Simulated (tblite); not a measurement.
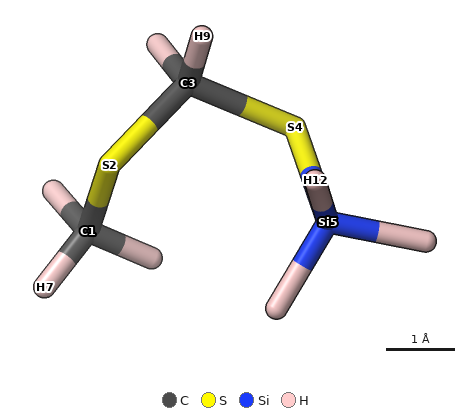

The structure as given in the input (stick view, seen at a tilt; atoms are numbered from 1 in the order of the input). Bond lengths as drawn: C–H 1.09 Å, C–S 1.79 to 1.82 Å, H–Si 1.48 to 1.49 Å and S–Si 2.14 Å.

# C2H8S2Si: nudged elastic band

C2H8S2Si, computed with GFN1-xTB, R-SCC (tblite 0.8.0).

The run did not end well. The geometry comes from this level: PBE0-D4/def2-TZVP.

Input (script.py)
```python
# GFN1-xTB nudged elastic band with ASE
import json
import numpy as np
from ase import Atom, Atoms
from tblite.ase import TBLite
from ase.units import kcal, mol as mol_
from ase.units import Debye
from ase.optimize import BFGS
from ase.mep import NEB
from ase.optimize import LBFGS

system = Atoms([
    Atom("C", (-1.840400, 0.633200, 0.541600)),
    Atom("S", (-0.532200, -0.230600, 1.413000)),
    Atom("C", (0.887000, 0.748900, 0.927400)),
    Atom("S", (1.269100, 0.797100, -0.855000)),
    Atom("Si", (1.038300, -1.270900, -1.340900)),
    Atom("H", (-1.972500, 1.643900, 0.931100)),
    Atom("H", (-2.756000, 0.064900, 0.705700)),
    Atom("H", (-1.626100, 0.671400, -0.527400)),
    Atom("H", (1.734100, 0.325800, 1.468800)),
    Atom("H", (0.765400, 1.788800, 1.236200)),
    Atom("H", (-0.377300, -1.691100, -1.486600)),
    Atom("H", (1.721800, -2.125900, -0.338000)),
    Atom("H", (1.709300, -1.390200, -2.661100)),
])
start = system.get_positions()

system.calc = TBLite(
    method="GFN1-xTB",
    charge=0,
    multiplicity=1,
    accuracy=0.1,
    verbosity=0,
)
BFGS(system, logfile=None).run(fmax=0.01, steps=300)
end = system.copy()
ids, moving = [8, 2, 1, 0], [0, 5, 6, 7]
end.rotate_dihedral(*ids, 240, indices=moving)
end.calc = TBLite(method="GFN1-xTB", charge=0, accuracy=0.1, verbosity=0)
BFGS(end, logfile=None).run(fmax=0.01, steps=300)
print(f"dihedral: start {system.get_dihedral(*ids):.1f}, end {end.get_dihedral(*ids):.1f} degrees")
images = [system]
span = (end.get_dihedral(*ids) - system.get_dihedral(*ids)) % 360
for n in range(1, 8):
    im = system.copy()
    im.rotate_dihedral(*ids, span * n / 8, indices=moving)
    im.calc = TBLite(method="GFN1-xTB", accuracy=0.1, verbosity=0)
    images.append(im)
images.append(end)
neb = NEB(images, k=0.5, climb=True, method="aseneb", remove_rotation_and_translation=True)
opt = LBFGS(neb, logfile="-")
done = opt.run(fmax=0.03, steps=200)
e = np.array([im.get_potential_energy() for im in images])
print("converged:", done)
print("image  dihedral   E - E(start)/(kcal/mol)")
for n, im in enumerate(images):
    print(f"{n:4d} {im.get_dihedral(*ids):9.1f} {(e[n] - e[0]) / (kcal / mol_):14.5f}")
print(f"barrier forward {(e.max() - e[0]) / (kcal / mol_):.5f}, backward {(e.max() - e[-1]) / (kcal / mol_):.5f} kcal/mol")
json.dump(dict(energy=system.get_potential_energy(), forces=system.get_forces().tolist(), dipole=system.get_dipole_moment().tolist(), charges=system.get_charges().tolist(),
               symbols=system.get_chemical_symbols(), start=start.tolist(), final=system.positions.tolist(), success=bool(done), scan_energies=e.tolist(), frames=[im.positions.tolist() for im in images]), open("results.json", "w"))
```

Command:
```bash
python script.py
```

Log
```
dihedral: start 146.3, end 333.4 degrees
       Step     Time          Energy          fmax
LBFGS:    0 18:22:55     -398.386939      424.342415
LBFGS:    1 18:22:56     -451.470674       95.806171
LBFGS:    2 18:22:56     -462.202368       74.389902
LBFGS:    3 18:22:56     -462.560903       71.060078
LBFGS:    4 18:22:56     -474.148635       21.698083
LBFGS:    5 18:22:56     -477.036556        7.413772
LBFGS:    6 18:22:57     -479.160961        3.267913
LBFGS:    7 18:22:57     -480.220839        3.028554
LBFGS:    8 18:22:57     -481.070542        3.391669
LBFGS:    9 18:22:57     -481.521725        2.596620
LBFGS:   10 18:22:58     -482.089970        4.041316
LBFGS:   11 18:22:58     -482.552912        3.003177
LBFGS:   12 18:22:58     -482.938562        2.314914
LBFGS:   13 18:22:58     -483.161412        1.793930
LBFGS:   14 18:22:58     -483.450855        2.279065
LBFGS:   15 18:22:59     -483.535996        2.067323
LBFGS:   16 18:22:59     -483.709158        2.215827
LBFGS:   17 18:22:59     -483.929343        2.244703
LBFGS:   18 18:22:59     -484.191334        1.908879
LBFGS:   19 18:22:59     -484.287620        1.633471
LBFGS:   20 18:23:00     -484.364288        1.149925
LBFGS:   21 18:23:00     -484.446616        1.209853
LBFGS:   22 18:23:00     -484.470804        1.076215
LBFGS:   23 18:23:00     -484.520168        0.979982
LBFGS:   24 18:23:00     -484.578143        1.301127
LBFGS:   25 18:23:01     -484.615736        1.447886
LBFGS:   26 18:23:01     -484.624027        1.301348
LBFGS:   27 18:23:01     -484.630196        1.048410
LBFGS:   28 18:23:01     -484.651314        0.847614
LBFGS:   29 18:23:01     -484.676864        0.914042
LBFGS:   30 18:23:02     -484.691663        0.885476
LBFGS:   31 18:23:02     -484.706768        0.841203
LBFGS:   32 18:23:02     -484.742851        0.868384
LBFGS:   33 18:23:02     -484.785128        0.974137
LBFGS:   34 18:23:02     -484.806616        0.904252
LBFGS:   35 18:23:02     -484.813251        1.160401
LBFGS:   36 18:23:03     -484.836439        1.322271
LBFGS:   37 18:23:03     -484.879736        1.042852
LBFGS:   38 18:23:03     -484.936632        0.855366
LBFGS:   39 18:23:03     -484.969461        0.626139
LBFGS:   40 18:23:04     -484.981403        0.877264
LBFGS:   41 18:23:04     -484.999469        0.488776
LBFGS:   42 18:23:04     -485.006033        0.784820
LBFGS:   43 18:23:04     -485.007611        0.887361
LBFGS:   44 18:23:04     -485.014647        0.857164
LBFGS:   45 18:23:05     -485.006019        0.706064
LBFGS:   46 18:23:05     -484.998116        0.637223
LBFGS:   47 18:23:05     -485.002066        0.460287
LBFGS:   48 18:23:05     -485.006898        0.392606
LBFGS:   49 18:23:05     -485.006483        0.419047
LBFGS:   50 18:23:06     -485.004639        0.532176
LBFGS:   51 18:23:06     -485.003246        0.538041
LBFGS:   52 18:23:06     -485.002811        0.622660
LBFGS:   53 18:23:06     -485.003503        0.512717
LBFGS:   54 18:23:06     -485.006638        0.527219
LBFGS:   55 18:23:06     -485.008647        0.553082
LBFGS:   56 18:23:07     -485.008015        0.485026
LBFGS:   57 18:23:07     -485.007648        0.431106
LBFGS:   58 18:23:07     -485.008375        0.321890
LBFGS:   59 18:23:07     -485.010973        0.403769
LBFGS:   60 18:23:07     -485.010385        0.493061
LBFGS:   61 18:23:08     -485.009637        0.474579
LBFGS:   62 18:23:08     -485.009904        0.371698
LBFGS:   63 18:23:08     -485.010086        0.291685
LBFGS:   64 18:23:08     -485.007439        0.247614
LBFGS:   65 18:23:08     -485.007310        0.232980
LBFGS:   66 18:23:09     -485.009852        0.257160
LBFGS:   67 18:23:09     -485.012503        0.271235
LBFGS:   68 18:23:09     -485.011833        0.195056
LBFGS:   69 18:23:09     -485.004590        0.251978
LBFGS:   70 18:23:09     -485.004797        0.200892
LBFGS:   71 18:23:10     -485.007735        0.275386
LBFGS:   72 18:23:10     -485.008787        0.223667
LBFGS:   73 18:23:10     -485.010297        0.207977
LBFGS:   74 18:23:10     -485.011647        0.190946
LBFGS:   75 18:23:10     -485.013024        0.231655
LBFGS:   76 18:23:11     -485.014117        0.212638
LBFGS:   77 18:23:11     -485.014300        0.218511
LBFGS:   78 18:23:11     -485.014045        0.188382
LBFGS:   79 18:23:11     -485.015141        0.309508
LBFGS:   80 18:23:11     -485.018155        0.360620
LBFGS:   81 18:23:11     -485.021296        0.286469
LBFGS:   82 18:23:12     -485.022774        0.225949
LBFGS:   83 18:23:12     -485.023693        0.205724
LBFGS:   84 18:23:12     -485.025451        0.229329
LBFGS:   85 18:23:12     -485.026894        0.214078
LBFGS:   86 18:23:13     -485.026729        0.203138
LBFGS:   87 18:23:13     -485.025610        0.234123
LBFGS:   88 18:23:13     -485.025746        0.198790
LBFGS:   89 18:23:13     -485.027222        0.157443
LBFGS:   90 18:23:13     -485.028345        0.155040
LBFGS:   91 18:23:14     -485.028873        0.141549
LBFGS:   92 18:23:14     -485.029288        0.199684
LBFGS:   93 18:23:14     -485.029634        0.213802
LBFGS:   94 18:23:14     -485.029785        0.163325
LBFGS:   95 18:23:14     -485.029475        0.169690
LBFGS:   96 18:23:14     -485.029075        0.158222
LBFGS:   97 18:23:15     -485.029402        0.160427
LBFGS:   98 18:23:15     -485.030630        0.171883
LBFGS:   99 18:23:15     -485.032247        0.163381
LBFGS:  100 18:23:15     -485.030695        0.212082
LBFGS:  101 18:23:15     -485.031510        0.250828
LBFGS:  102 18:23:16     -485.032711        0.206702
LBFGS:  103 18:23:16     -485.033759        0.180415
LBFGS:  104 18:23:16     -485.034257        0.182889
LBFGS:  105 18:23:16     -485.035099        0.124446
LBFGS:  106 18:23:16     -485.035982        0.120528
LBFGS:  107 18:23:17     -485.036257        0.117090
LBFGS:  108 18:23:17     -485.036314        0.164682
LBFGS:  109 18:23:17     -485.035697        0.165280
LBFGS:  110 18:23:17     -485.034203        0.156150
LBFGS:  111 18:23:17     -485.035565        0.145389
LBFGS:  112 18:23:17     -485.037349        0.156651
LBFGS:  113 18:23:18     -485.039325        0.169029
LBFGS:  114 18:23:18     -485.040433        0.166037
LBFGS:  115 18:23:18     -485.041613        0.152456
LBFGS:  116 18:23:18     -485.043651        0.205552
LBFGS:  117 18:23:18     -485.043292        0.200092
LBFGS:  118 18:23:19     -485.041560        0.212973
LBFGS:  119 18:23:19     -485.042121        0.138449
LBFGS:  120 18:23:19     -485.041294        0.163586
LBFGS:  121 18:23:19     -485.042124        0.158948
LBFGS:  122 18:23:19     -485.041284        0.160180
LBFGS:  123 18:23:20     -485.041472        0.213548
LBFGS:  124 18:23:20     -485.041631        0.174304
LBFGS:  125 18:23:20     -485.041822        0.149606
LBFGS:  126 18:23:20     -485.041379        0.214614
LBFGS:  127 18:23:20     -485.042223        0.174970
LBFGS:  128 18:23:21     -485.043357        0.156972
LBFGS:  129 18:23:21     -485.044522        0.181681
LBFGS:  130 18:23:21     -485.045866        0.192919
LBFGS:  131 18:23:21     -485.047060        0.175569
LBFGS:  132 18:23:21     -485.047732        0.185262
LBFGS:  133 18:23:22     -485.047998        0.238444
LBFGS:  134 18:23:22     -485.048502        0.187987
LBFGS:  135 18:23:22     -485.050743        0.204890
LBFGS:  136 18:23:22     -485.053274        0.232075
LBFGS:  137 18:23:22     -485.053321        0.137394
LBFGS:  138 18:23:22     -485.054225        0.246822
LBFGS:  139 18:23:22     -485.054542        0.169609
LBFGS:  140 18:23:23     -485.054544        0.232687
LBFGS:  141 18:23:23     -485.054764        0.381635
LBFGS:  142 18:23:23     -485.055969        0.296671
LBFGS:  143 18:23:23     -485.057484        0.425387
LBFGS:  144 18:23:23     -485.058477        0.260665
LBFGS:  145 18:23:24     -485.059300        0.333414
LBFGS:  146 18:23:24     -485.057746        0.554501
LBFGS:  147 18:23:24     -485.052880        0.649068
LBFGS:  148 18:23:24     -485.055519        0.433418
LBFGS:  149 18:23:24     -485.061104        0.361836
LBFGS:  150 18:23:24     -485.061974        0.285037
LBFGS:  151 18:23:25     -485.062542        0.245575
LBFGS:  152 18:23:25     -485.062091        0.178719
LBFGS:  153 18:23:25     -485.062648        0.241047
LBFGS:  154 18:23:25     -485.021187        0.521292
LBFGS:  155 18:23:25     -485.058538        0.308711
LBFGS:  156 18:23:26     -485.061348        0.345736
LBFGS:  157 18:23:26     -485.060137        0.319161
LBFGS:  158 18:23:26     -485.059069        0.267332
LBFGS:  159 18:23:26     -485.059504        0.245227
LBFGS:  160 18:23:26     -485.059997        0.330904
LBFGS:  161 18:23:26     -485.058854        0.339338
LBFGS:  162 18:23:27     -485.057053        0.333243
LBFGS:  163 18:23:27     -485.056971        0.243712
LBFGS:  164 18:23:27     -485.035040        0.527667
LBFGS:  165 18:23:27     -485.044671        0.294247
LBFGS:  166 18:23:27     -485.047025        0.306133
LBFGS:  167 18:23:28     -485.030943        0.380685
LBFGS:  168 18:23:28     -485.042716        0.334924
LBFGS:  169 18:23:28     -485.048166        0.286229
LBFGS:  170 18:23:28     -485.040601        0.326418
LBFGS:  171 18:23:28     -485.038301        0.323676
LBFGS:  172 18:23:29     -485.037731        0.348269
LBFGS:  173 18:23:29     -485.042423        0.321387
LBFGS:  174 18:23:29     -485.046547        0.239218
LBFGS:  175 18:23:29     -485.045673        0.289041
LBFGS:  176 18:23:29     -485.048080        0.248690
LBFGS:  177 18:23:30     -485.052099        0.198673
LBFGS:  178 18:23:30     -485.054073        0.205436
LBFGS:  179 18:23:30     -485.056697        0.206272
LBFGS:  180 18:23:30     -485.059370        0.179715
LBFGS:  181 18:23:30     -485.062661        0.189103
LBFGS:  182 18:23:30     -485.064805        0.144328
LBFGS:  183 18:23:31     -485.065925        0.151160
LBFGS:  184 18:23:31     -485.066577        0.170636
LBFGS:  185 18:23:31     -485.067633        0.178656
LBFGS:  186 18:23:31     -485.069279        0.196732
LBFGS:  187 18:23:31     -485.069911        0.151190
LBFGS:  188 18:23:32     -485.069813        0.181801
LBFGS:  189 18:23:32     -485.070131        0.149929
LBFGS:  190 18:23:32     -485.071038        0.116998
LBFGS:  191 18:23:32     -485.071640        0.113312
LBFGS:  192 18:23:32     -485.071917        0.110063
LBFGS:  193 18:23:33     -485.072078        0.108004
LBFGS:  194 18:23:33     -485.072274        0.136560
LBFGS:  195 18:23:33     -485.072460        0.141198
LBFGS:  196 18:23:33     -485.072776        0.138828
LBFGS:  197 18:23:33     -485.073081        0.129419
LBFGS:  198 18:23:33     -485.073035        0.176052
LBFGS:  199 18:23:34     -485.072198        0.205747
LBFGS:  200 18:23:34     -485.070555        0.210143
converged: False
image  dihedral   E - E(start)/(kcal/mol)
   0     146.3        0.00000
   1     164.4        2.02534
   2     184.4        5.94357
   3     197.4        9.03763
   4     216.5       10.87972
   5     231.8       11.51920
   6     280.4        9.45811
   7     316.6        8.27755
   8     333.4        0.00007
barrier forward 11.51920, backward 11.51913 kcal/mol
```

The last band as extended XYZ (Å, eV, eV/Å)
```
13
Properties=species:S:1:pos:R:3 image=0 energy=-485.57007
C    -1.7427    0.4741    0.5350
S    -0.2628   -0.3849    1.1244
C     0.9871    0.8956    0.8618
S     1.7825    0.6412   -0.7532
Si    0.8673   -1.2002   -1.1882
H    -1.9696    1.3162    1.1847
H    -2.5555   -0.2464    0.5768
H    -1.6201    0.8220   -0.4898
H     1.7259    0.7994    1.6550
H     0.5411    1.8871    0.9042
H    -0.5197   -1.2167   -1.6138
H     1.2045   -2.3299   -0.3463
H     1.5826   -1.4923   -2.4358
13
Properties=species:S:1:pos:R:3 image=1 energy=-485.48225
C    -1.7619    0.4383    0.4575
S    -0.3495   -0.4128    1.2197
C     0.9620    0.8102    1.0071
S     1.5641    0.8291   -0.7096
Si    0.8915   -1.0871   -1.2469
H    -1.4629    1.3669   -0.0249
H    -2.5202    0.6517    1.2098
H    -2.1828   -0.2211   -0.3006
H     1.7584    0.4954    1.6809
H     0.6216    1.8042    1.2857
H    -0.4964   -1.2746   -1.6518
H     1.3692   -2.1718   -0.4035
H     1.6275   -1.2630   -2.5085
13
Properties=species:S:1:pos:R:3 image=2 energy=-485.31234
C    -1.7998    0.4745    0.4634
S    -0.4588   -0.2571    1.4350
C     0.9519    0.7859    1.0328
S     1.3007    0.8791   -0.7526
Si    0.9223   -1.0973   -1.3126
H    -1.4917    1.3975   -0.0135
H    -2.6459    0.6718    1.1133
H    -2.0918   -0.2365   -0.3010
H     1.7852    0.3083    1.5490
H     0.8612    1.8089    1.3915
H    -0.4426   -1.4439   -1.6728
H     1.4316   -2.0882   -0.3809
H     1.6982   -1.2378   -2.5367
13
Properties=species:S:1:pos:R:3 image=3 energy=-485.17817
C    -1.8177    0.4978    0.5045
S    -0.5381   -0.0143    1.6831
C     0.9507    0.8020    1.0615
S     1.1968    0.8017   -0.7441
Si    0.9549   -1.1488   -1.3965
H    -1.5845    1.4570    0.0462
H    -2.7419    0.5742    1.0729
H    -1.9354   -0.2648   -0.2658
H     1.7591    0.2582    1.5563
H     1.0021    1.8581    1.3363
H    -0.3942   -1.4775   -1.8166
H     1.3619   -2.1606   -0.4491
H     1.8068   -1.2177   -2.5739
13
Properties=species:S:1:pos:R:3 image=4 energy=-485.09829
C    -1.8211    0.5054    0.5284
S    -0.6234    0.3471    1.8756
C     0.9504    0.8143    1.1076
S     1.0953    0.7619   -0.7041
Si    0.9563   -1.1636   -1.4677
H    -1.6831    1.4197   -0.0464
H    -2.7961    0.5057    1.0093
H    -1.7604   -0.3605   -0.1315
H     1.6992    0.1644    1.5600
H     1.1959    1.8459    1.3673
H    -0.3741   -1.4967   -1.9451
H     1.3324   -2.1995   -0.5269
H     1.8492   -1.1787   -2.6117
13
Properties=species:S:1:pos:R:3 image=5 energy=-485.07056
C    -1.8454    0.5003    0.5274
S    -0.6698    0.5967    1.8989
C     0.9640    0.7912    1.1070
S     1.0662    0.7982   -0.7109
Si    0.9601   -1.1339   -1.4704
H    -1.7442    1.3537   -0.1417
H    -2.8246    0.4993    1.0044
H    -1.7138   -0.4271   -0.0301
H     1.6152    0.0263    1.5337
H     1.3497    1.7667    1.4021
H    -0.3544   -1.5259   -1.9482
H     1.3770   -2.1655   -0.5327
H     1.8404   -1.1146   -2.6248
13
Properties=species:S:1:pos:R:3 image=6 energy=-485.15993
C    -1.8183    0.4290    0.5653
S    -0.7051    1.3317    1.6772
C     0.9263    0.7875    1.1228
S     1.1882    0.8626   -0.6873
Si    0.9693   -1.0350   -1.5128
H    -1.8320    0.8876   -0.4237
H    -2.8087    0.5029    1.0135
H    -1.5424   -0.6215    0.4759
H     1.1939   -0.1998    1.5139
H     1.6223    1.5142    1.5543
H    -0.3754   -1.3478   -1.9814
H     1.3723   -2.1157   -0.6184
H     1.8302   -1.0306   -2.6844
13
Properties=species:S:1:pos:R:3 image=7 energy=-485.21113
C    -1.7396    0.1931    0.7646
S    -0.7273    1.6562    1.0891
C     0.8961    0.9017    1.0921
S     1.6748    0.6639   -0.5563
Si    0.9293   -0.9022   -1.6866
H    -1.4924   -0.2663   -0.1992
H    -2.7666    0.5575    0.7428
H    -1.6218   -0.5478    1.5597
H     0.8883   -0.0346    1.6455
H     1.5654    1.6027    1.5857
H    -0.2691   -0.6185   -2.4582
H     0.6710   -2.1186   -0.9401
H     2.0124   -1.1219   -2.6245
13
Properties=species:S:1:pos:R:3 image=8 energy=-485.57007
C    -1.6374   -0.1656    0.9197
S    -0.6167    1.0421    0.0394
C     0.9458    0.8677    0.9334
S     2.0196   -0.3043    0.0513
Si    0.7921   -0.5321   -1.6396
H    -1.1829   -1.1554    0.9076
H    -2.5921   -0.2001    0.4007
H    -1.7921    0.1552    1.9476
H     0.7743    0.5215    1.9504
H     1.4177    1.8476    0.9613
H     0.6059    0.6240   -2.4932
H    -0.4027   -1.3488   -1.5378
H     1.6890   -1.3866   -2.4260
```

What the run reported

| quantity | value |
| --- | --- |
| outcome | not converged |
| hardware | 1 thread of Intel Xeon @ 2.50GHz (Skylake/Cascade Lake), 189 GiB of memory available, shared host |
| wall time | 46 s |
| peak memory | 0.098 GiB |

Diagnosis

The run did not converge. Its last values are not results.
